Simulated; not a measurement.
# Molecular dynamics of CH6AlN (part 1 of 2)

- system: CH6AlN
- method: RKS PBE0-D4/def2-SVP

One setting was made poor on purpose. It belongs to a series of runs on one base structure; here: dynamics from the start. Figures and captions count atoms from 1; the log counts them from 0 in places.

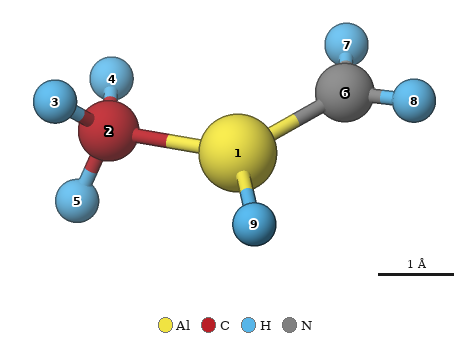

Fig. 1: The starting structure (ball-and-stick view, seen at a tilt; atoms are numbered from 1 in the order of the input). Sticks mark near contacts. Bond lengths as drawn: Al–C 1.95 Å, Al–H 1.59 Å, Al–N 1.78 Å, C–H 1.10 Å and H–N 1.01 Å.

The input
```yaml
crystal:
  periodic: [false, false, false]
  atoms:
    - { symbol: Al, position_ang: [0.073897, 0.235413, 0.01433] }
    - { symbol: C, position_ang: [0.029417, -0.082163, 1.942413] }
    - { symbol: H, position_ang: [-0.769025, -0.796196, 2.208396] }
    - { symbol: H, position_ang: [0.978619, -0.480526, 2.335799] }
    - { symbol: H, position_ang: [-0.193795, 0.849932, 2.490303] }
    - { symbol: "N", position_ang: [1.546747, -0.100262, -0.918538] }
    - { symbol: H, position_ang: [2.415787, -0.464335, -0.543317] }
    - { symbol: H, position_ang: [1.640142, 0.041029, -1.91851] }
    - { symbol: H, position_ang: [-1.166688, 0.797109, -0.809377] }
basis:
  gaussian: { orbitals: def2-SVP }
hamiltonian:
  xc: pbe0
  dispersion: d4
md:
  timestep: 4.0
  n_steps: 40
  ensemble: nve
  temperature: 1500.0
  initial_velocities: maxwell_boltzmann
  seed: 287377
```

Launch command:
```bash
dft run input.yaml --threads 1 --pin off --max-ram 2048MiB --backend cpu --events-out ev --progress --plain --runs-dir out
```

The program's output
```
Engine: dft, x86_64-unknown-linux-gnu
Functional definition: PBE0
  parameter a = 0.25
  parameter kappa = 0.804
  parameter beta = 0.06672455060314922
  exchange = (1 - a)*pbe_x(kappa = kappa, mu = beta*pi^2/3) + a*exact_x
  correlation = pbe_c(beta = beta)
817 factors; integrals over basis functions are off by at most 5.1e-4 eV
mean field evaluation 1: about -9202.6312 eV, gradient 6.7e1 eV
mean field evaluation 2: about -9188.9642 eV, gradient 9.5e1 eV
mean field evaluation 4: about -9212.3702 eV, gradient 5.5e0 eV
mean field evaluation 8: about -9212.4475 eV, gradient 1.6e-2 eV
mean field -9212.44751633 eV, -338.5512018040 hartree, gradient 2.8e-5 eV, S^2 0.000000; 0 other end points of the search recorded, 0 dependent functions left out
the calculation of the forces begins
reference -9212.44754501 eV, -338.5512028579 hartree; 16, 16 occupied and 60, 60 virtual orbitals, 817 factors
md step     0: t =     0.00 fs  T =  1500.0 K  F+E_penalty+E_count = -9212.54914649 eV  E_kin = 1.357230 eV  conserved = -9211.19191650 eV  (22 SCF iters)
these checks for a lower state are left out or cut short: starts, cluster_reference, orbital_swaps, neighbouring_geometries, increment
817 factors; integrals over basis functions are off by at most 4.1e-4 eV
mean field evaluation 16: about -9211.3418 eV, gradient 3.1e-1 eV
mean field -9211.34135712 eV, -338.5105512027 hartree, gradient 2.1e-5 eV, S^2 0.000000; 0 other end points of the search recorded, 0 dependent functions left out
[... from here on the field's lines of each further geometry are left out, up to the last ...]
md step     1: t =     4.00 fs  T =  2355.9 K  F+E_penalty+E_count = -9211.44216905 eV  E_kin = 2.131630 eV  conserved = -9209.31053858 eV  (25 SCF iters, 13 dispersion substeps)
md step     2: t =     8.00 fs  T =  6444.7 K  F+E_penalty+E_count = -9204.81448218 eV  E_kin = 5.831256 eV  conserved = -9198.98322603 eV  (37 SCF iters, 13 dispersion substeps)
md step     3: t =    12.00 fs  T = 12213.9 K  F+E_penalty+E_count = -9197.99053868 eV  E_kin = 11.051359 eV  conserved = -9186.93917939 eV  (44 SCF iters, 19 dispersion substeps)
md step     4: t =    16.00 fs  T = 15850.0 K  F+E_penalty+E_count = -9189.10683916 eV  E_kin = 14.341379 eV  conserved = -9174.76546041 eV  (63 SCF iters, 27 dispersion substeps)
md step     5: t =    20.00 fs  T = 11679.2 K  F+E_penalty+E_count = -9185.09761011 eV  E_kin = 10.567549 eV  conserved = -9174.53006115 eV  (76 SCF iters, 25 dispersion substeps)
md step     6: t =    24.00 fs  T = 27416.2 K  F+E_penalty+E_count = -9182.00232720 eV  E_kin = 24.806689 eV  conserved = -9157.19563847 eV  (97 SCF iters, 25 dispersion substeps)
md step     7: t =    28.00 fs  T = 91509.0 K  F+E_penalty+E_count = -9178.36043448 eV  E_kin = 82.799211 eV  conserved = -9095.56122349 eV  (362 SCF iters, 35 dispersion substeps)
md step     8: t =    32.00 fs  T = 93308.2 K  F+E_penalty+E_count = -9180.25420172 eV  E_kin = 84.427127 eV  conserved = -9095.82707473 eV  (219 SCF iters, 79 dispersion substeps)
md step     9: t =    36.00 fs  T = 96760.5 K  F+E_penalty+E_count = -9183.11803177 eV  E_kin = 87.550875 eV  conserved = -9095.56715672 eV  (129 SCF iters, 77 dispersion substeps)
md step    10: t =    40.00 fs  T = 98357.3 K  F+E_penalty+E_count = -9186.21193780 eV  E_kin = 88.995683 eV  conserved = -9097.21625506 eV  (161 SCF iters, 77 dispersion substeps)
md step    11: t =    44.00 fs  T = 97764.3 K  F+E_penalty+E_count = -9185.93792261 eV  E_kin = 88.459093 eV  conserved = -9097.47882993 eV  (109 SCF iters, 75 dispersion substeps)
md step    12: t =    48.00 fs  T = 94775.9 K  F+E_penalty+E_count = -9181.81125976 eV  E_kin = 85.755117 eV  conserved = -9096.05614267 eV  (127 SCF iters, 75 dispersion substeps)
md step    13: t =    52.00 fs  T = 90352.4 K  F+E_penalty+E_count = -9177.71280094 eV  E_kin = 81.752638 eV  conserved = -9095.96016301 eV  (135 SCF iters, 75 dispersion substeps)
md step    14: t =    56.00 fs  T = 88610.9 K  F+E_penalty+E_count = -9176.35549919 eV  E_kin = 80.176875 eV  conserved = -9096.17862405 eV  (183 SCF iters, 75 dispersion substeps)
md step    15: t =    60.00 fs  T = 87931.4 K  F+E_penalty+E_count = -9175.68499500 eV  E_kin = 79.562061 eV  conserved = -9096.12293439 eV  (120 SCF iters, 75 dispersion substeps)
md step    16: t =    64.00 fs  T = 88985.2 K  F+E_penalty+E_count = -9176.62831416 eV  E_kin = 80.515612 eV  conserved = -9096.11270225 eV  (113 SCF iters, 75 dispersion substeps)
md step    17: t =    68.00 fs  T = 91936.8 K  F+E_penalty+E_count = -9179.35818828 eV  E_kin = 83.186270 eV  conserved = -9096.17191840 eV  (208 SCF iters, 75 dispersion substeps)
md step    18: t =    72.00 fs  T = 94807.0 K  F+E_penalty+E_count = -9183.16023048 eV  E_kin = 85.783305 eV  conserved = -9097.37692573 eV  (270 SCF iters, 75 dispersion substeps)
md step    19: t =    76.00 fs  T = 96830.6 K  F+E_penalty+E_count = -9182.26707436 eV  E_kin = 87.614303 eV  conserved = -9094.65277139 eV  (266 SCF iters, 75 dispersion substeps)
md step    20: t =    80.00 fs  T = 96088.3 K  F+E_penalty+E_count = -9177.45409697 eV  E_kin = 86.942621 eV  conserved = -9090.51147606 eV  (235 SCF iters, 75 dispersion substeps)
md step    21: t =    84.00 fs  T = 91109.9 K  F+E_penalty+E_count = -9173.09711053 eV  E_kin = 82.438033 eV  conserved = -9090.65907736 eV  (358 SCF iters, 75 dispersion substeps)
md step    22: t =    88.00 fs  T = 88652.8 K  F+E_penalty+E_count = -9171.00513273 eV  E_kin = 80.214821 eV  conserved = -9090.79031209 eV  (183 SCF iters, 75 dispersion substeps)
md step    23: t =    92.00 fs  T = 87453.9 K  F+E_penalty+E_count = -9169.91306761 eV  E_kin = 79.130073 eV  conserved = -9090.78299510 eV  (247 SCF iters, 75 dispersion substeps)
md step    24: t =    96.00 fs  T = 86985.9 K  F+E_penalty+E_count = -9169.40600602 eV  E_kin = 78.706545 eV  conserved = -9090.69946112 eV  (256 SCF iters, 75 dispersion substeps)
md step    25: t =   100.00 fs  T = 86488.3 K  F+E_penalty+E_count = -9168.95236677 eV  E_kin = 78.256381 eV  conserved = -9090.69598611 eV  (238 SCF iters, 75 dispersion substeps)
md step    26: t =   104.00 fs  T = 86548.2 K  F+E_penalty+E_count = -9169.02896448 eV  E_kin = 78.310583 eV  conserved = -9090.71838099 eV  (302 SCF iters, 75 dispersion substeps)
md step    27: t =   108.00 fs  T = 86545.6 K  F+E_penalty+E_count = -9169.14287721 eV  E_kin = 78.308228 eV  conserved = -9090.83464951 eV  (400 SCF iters, 75 dispersion substeps)
md step    28: t =   112.00 fs  T = 86457.5 K  F+E_penalty+E_count = -9168.80542150 eV  E_kin = 78.228512 eV  conserved = -9090.57690922 eV  (478 SCF iters, 75 dispersion substeps)
md step    29: t =   116.00 fs  T = 86767.5 K  F+E_penalty+E_count = -9168.92792545 eV  E_kin = 78.509000 eV  conserved = -9090.41892567 eV  (435 SCF iters, 75 dispersion substeps)
md step    30: t =   120.00 fs  T = 86329.6 K  F+E_penalty+E_count = -9168.49279976 eV  E_kin = 78.112748 eV  conserved = -9090.38005127 eV  (499 SCF iters, 75 dispersion substeps)
md step    31: t =   124.00 fs  T = 86445.7 K  F+E_penalty+E_count = -9168.59910186 eV  E_kin = 78.217768 eV  conserved = -9090.38133409 eV  (733 SCF iters, 75 dispersion substeps)
md step    32: t =   128.00 fs  T = 86978.4 K  F+E_penalty+E_count = -9169.17015816 eV  E_kin = 78.699804 eV  conserved = -9090.47035451 eV  (610 SCF iters, 75 dispersion substeps)
md step    33: t =   132.00 fs  T = 86597.4 K  F+E_penalty+E_count = -9168.28649286 eV  E_kin = 78.355065 eV  conserved = -9089.93142783 eV  (1428 SCF iters, 53 dispersion substeps)
md step    34: t =   136.00 fs  T = 87846.8 K  F+E_penalty+E_count = -9168.90029160 eV  E_kin = 79.485565 eV  conserved = -9089.41472615 eV  (671 SCF iters, 53 dispersion substeps)
md step    35: t =   140.00 fs  T = 87035.8 K  F+E_penalty+E_count = -9168.14040477 eV  E_kin = 78.751761 eV  conserved = -9089.38864408 eV  (1203 SCF iters, 53 dispersion substeps)
md step    36: t =   144.00 fs  T = 86828.8 K  F+E_penalty+E_count = -9167.96816226 eV  E_kin = 78.564466 eV  conserved = -9089.40369605 eV  (1290 SCF iters, 53 dispersion substeps)
md step    37: t =   148.00 fs  T = 87064.1 K  F+E_penalty+E_count = -9168.17913027 eV  E_kin = 78.777360 eV  conserved = -9089.40176997 eV  (742 SCF iters, 53 dispersion substeps)
md step    38: t =   152.00 fs  T = 87803.4 K  F+E_penalty+E_count = -9168.81619012 eV  E_kin = 79.446232 eV  conserved = -9089.36995782 eV  (761 SCF iters, 53 dispersion substeps)
md step    39: t =   156.00 fs  T = 89429.9 K  F+E_penalty+E_count = -9170.31798112 eV  E_kin = 80.917988 eV  conserved = -9089.39999355 eV  (693 SCF iters, 53 dispersion substeps)
the calculation of the forces begins
reference -9169.40974250 eV, -336.9695927876 hartree; 16, 16 occupied and 60, 60 virtual orbitals, 793 factors
793 factors; integrals over basis functions are off by at most 4.2e-4 eV
mean field evaluation 1536: about -9169.2754 eV, gradient 2.6e0 eV
mean field evaluation 1568: about -9169.4034 eV, gradient 2.5e-2 eV
mean field evaluation 1600: about -9116.6853 eV, gradient 5.1e1 eV
mean field evaluation 1632: about -9169.4093 eV, gradient 1.2e-2 eV
mean field evaluation 1664: about -9169.3997 eV, gradient 1.3e0 eV
mean field evaluation 1696: about -9169.4084 eV, gradient 1.3e-2 eV
mean field evaluation 1728: about -9169.4065 eV, gradient 3.6e-1 eV
mean field -9169.40963099 eV, -336.9695886898 hartree, gradient 5.7e-10 eV, S^2 0.000000; 8 other end points of the search recorded, 0 dependent functions left out
the calculation of the forces begins
reference -9169.40974250 eV, -336.9695927876 hartree; 16, 16 occupied and 60, 60 virtual orbitals, 793 factors
md step    40: t =   160.00 fs  T = 89078.3 K  F+E_penalty+E_count = -9169.44122964 eV  E_kin = 80.599866 eV  conserved = -9088.84136385 eV  (1884 SCF iters, 53 dispersion substeps)
```

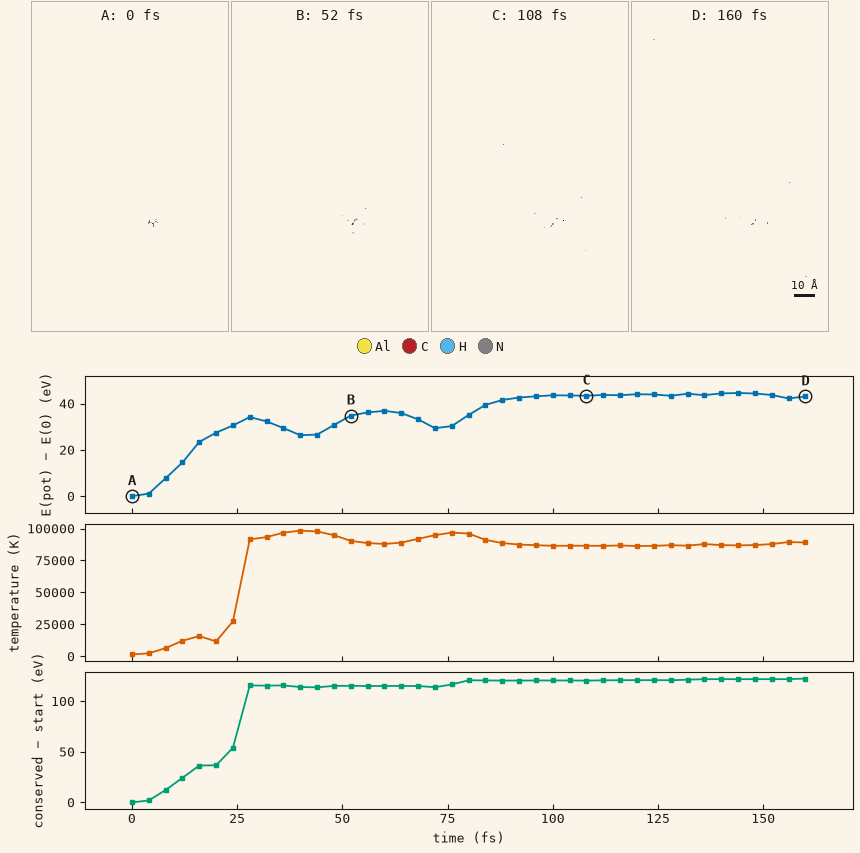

Fig. 2: Frames of the molecular dynamics (ball-and-stick, seen at a tilt) above the curves, on which the letters mark them. The trajectory kept here has 41 frames over 160 fs. The temperature starts at 1500 K, ranges from 1500 to 98357 K and averages 87835 K over the second half. The potential energy ends 43.108 eV above its first value. The conserved quantity stays within 120 eV. After an unweighted best fit of the last frame on the first, the root-mean-square displacement is 52.86 Å, and H7 has moved furthest (138.93 Å).

```
Total energy: -9169.44134115 eV, -336.9707540168 hartree
Atom 0 at    -1.861847     1.137787    -0.197022 Å, force     5.032799    -9.627511    12.255728 eV/Å
Atom 1 at    -2.312696    -5.893162     7.309891 Å, force     0.000129     0.000648    -0.000624 eV/Å
Atom 2 at   -31.354909   -28.781026    20.114427 Å, force     0.000086     0.000059    -0.000054 eV/Å
Atom 3 at    20.132593   -14.758930     9.732816 Å, force    -0.000528     0.000606    -0.000695 eV/Å
Atom 4 at    -2.648226    16.006467     7.128049 Å, force     0.000640    -0.005327    -0.002377 eV/Å
Atom 5 at     0.107148     0.085338     0.666513 Å, force    -3.482672     1.718166    -1.315653 eV/Å
Atom 6 at   111.696854    60.677867   -88.760620 Å, force    -0.000035    -0.000021     0.000027 eV/Å
Atom 7 at     6.764593     7.494527   -23.629318 Å, force     0.000075    -0.000455     0.001035 eV/Å
Atom 8 at    -1.958748     1.816806    -1.147443 Å, force    -1.550493     7.913835   -10.937386 eV/Å
Dipole moment:    -4.938641    -1.206076     2.568280 e Å
```

Trajectory as extended XYZ (Å, eV, eV/Å), 22 of the 41 frames kept, from step=0 to step=40
```
9
Properties=species:S:1:pos:R:3:forces:R:3 step=0 time_fs=0.0 energy=-9212.54915 temperature=1500.0
Al    0.0739    0.2354    0.0143   -0.0008  -0.0007  -0.0012
C     0.0294   -0.0822    1.9424   -0.0001   0.0069   0.0140
H    -0.7690   -0.7962    2.2084    0.0084   0.0064  -0.0034
H     0.9786   -0.4805    2.3358   -0.0099   0.0027  -0.0025
H    -0.1938    0.8499    2.4903    0.0031  -0.0157  -0.0086
N     1.5467   -0.1003   -0.9185   -0.0023  -0.0037  -0.0033
H     2.4158   -0.4643   -0.5433   -0.0013   0.0036   0.0014
H     1.6401    0.0410   -1.9185    0.0009  -0.0001   0.0021
H    -1.1667    0.7971   -0.8094    0.0018   0.0006   0.0014
9
Properties=species:S:1:pos:R:3:forces:R:3 step=2 time_fs=8.0 energy=-9204.81448 temperature=6444.7
Al    0.0188    0.2528   -0.0102    0.6887   0.4166  -0.9971
C     0.0550   -0.1515    2.0427    8.6438   9.9867  -3.3014
H    -0.6645   -0.6124    2.3465   -8.7346  -7.0471   3.8870
H     1.1091   -0.3880    2.3874   -1.3191  -0.2395  -0.2942
H    -0.2281    0.9287    2.6497    1.0586  -2.3737  -1.8449
N     1.5651   -0.1565   -0.8658    0.3820   0.3112  -1.0682
H     2.5088   -0.1703   -0.4490   -0.0532  -0.0350  -0.8677
H     1.7730    0.3886   -3.0384   -0.1749  -0.6038   2.9803
H    -0.6787    0.9435   -1.4045   -0.4913  -0.4154   1.5062
9
Properties=species:S:1:pos:R:3:forces:R:3 step=4 time_fs=16.0 energy=-9189.10684 temperature=15850.0
Al   -0.0132    0.2716   -0.0497    2.4596  -0.5511  -0.1697
C     0.1868   -0.0280    1.9301    0.6104   0.4731   2.3133
H    -2.5985   -2.3353    3.4526    0.1985   0.1673  -0.1381
H     1.9418   -1.1534    2.8645   -2.0981   1.4863  -1.2649
H    -0.4032    1.7210    3.0621    1.0547  -2.2839  -1.6779
N     1.5808   -0.2222   -0.7242   -2.2725  -0.0200   1.3625
H     2.5265    0.0593   -0.7463    1.6391   0.2263  -0.1705
H     1.9835    0.8050   -4.4260   -0.0392  -0.0691   0.2632
H    -0.5637    0.9302   -1.2845   -1.5524   0.5710  -0.5180
9
Properties=species:S:1:pos:R:3:forces:R:3 step=6 time_fs=24.0 energy=-9182.00233 temperature=27416.2
Al   -0.0050    0.2850   -0.1010   -0.5805   0.6712  -3.1873
C     0.2567    0.0555    1.7807    0.9800  -0.2250   0.9969
H    -4.2237   -3.8170    4.3884    0.0059   0.0046  -0.0087
H     3.1681   -2.0511    3.3682   -0.1891   0.1465  -0.1028
H    -0.6471    2.8819    3.5923    0.1414  -0.3216  -0.2206
N     1.6084   -0.2660   -0.5547  -26.2206 -12.2944  18.2359
H     2.1666    0.0339   -0.9434   25.0479  12.7712 -16.8250
H     2.1685    1.1645   -5.5672   -0.0067  -0.0052   0.0135
H    -1.1807    1.0712   -1.1168    0.8217  -0.7474   1.0980
```

Time and hardware: the PBE0-D4/def2-SVP dynamics run behind this (9 atoms in its input) took 6.9 min on one thread of Intel Xeon Platinum 8375C (Ice Lake), with a peak memory of 0.18 GiB. The host was shared, so the time is rough. The program was a development build.
